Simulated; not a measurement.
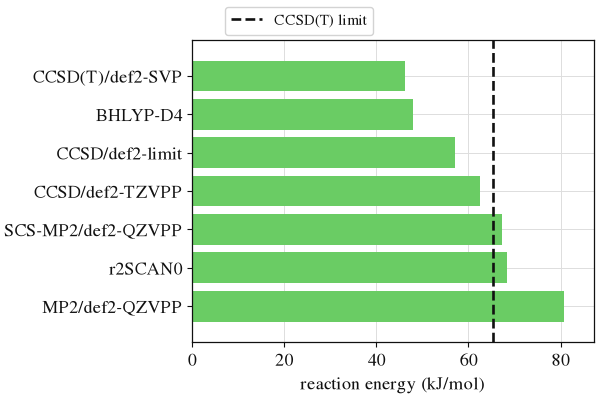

Electronic reaction energy of BGeNH₆O₂ ([NH2][GeH2][B](O)O) → GeH₂ ([GeH2]) [singlet] + BNH₄O₂ (NB(O)O) (SMILES in brackets) at several levels (functionals in def2-TZVPP unless a basis is named), isolated molecules at PBE0-D4 triple-zeta geometries, minima by their frequencies, no zero-point or thermal terms. The line is frozen-core CCSD(T) at the basis limit (MP2 extrapolated from triple and quadruple zeta, plus CCSD(T) less MP2 in a smaller set). No dispersion term is added to r2SCAN0. The distance of CCSD(T)/def2-SVP, CCSD/def2-TZVPP, SCS-MP2/def2-QZVPP and MP2/def2-QZVPP to the limit includes basis error. The limit lies 5.4 kJ/mol from CCSD(T)/def2-TZVPP, so the line itself is uncertain by a part of that.

> Which level comes closest to the line (CCSD(T) limit), and which misses most?

Closest SCS-MP2/def2-QZVPP (67.3 kJ/mol), against 65.4 kJ/mol; farthest CCSD(T)/def2-SVP (46.2 kJ/mol).

> Give the values.

| level | kJ/mol | less CCSD(T) limit |
| --- | --- | --- |
| CCSD(T)/def2-SVP | 46.2 | −19.2 |
| BHLYP-D4 | 48.1 | −17.4 |
| CCSD/def2-limit | 57.0 | −8.4 |
| CCSD/def2-TZVPP | 62.4 | −3.0 |
| SCS-MP2/def2-QZVPP | 67.3 | 1.8 |
| r2SCAN0 | 68.3 | 2.9 |
| MP2/def2-QZVPP | 80.8 | 15.3 |
| CCSD(T) limit | 65.4 | 0.0 |

Known limits of this run: no scalar relativity up to krypton; outer-core shells are correlated without core-valence functions, which makes the correlated values less sure; one conformer of each flexible molecule.
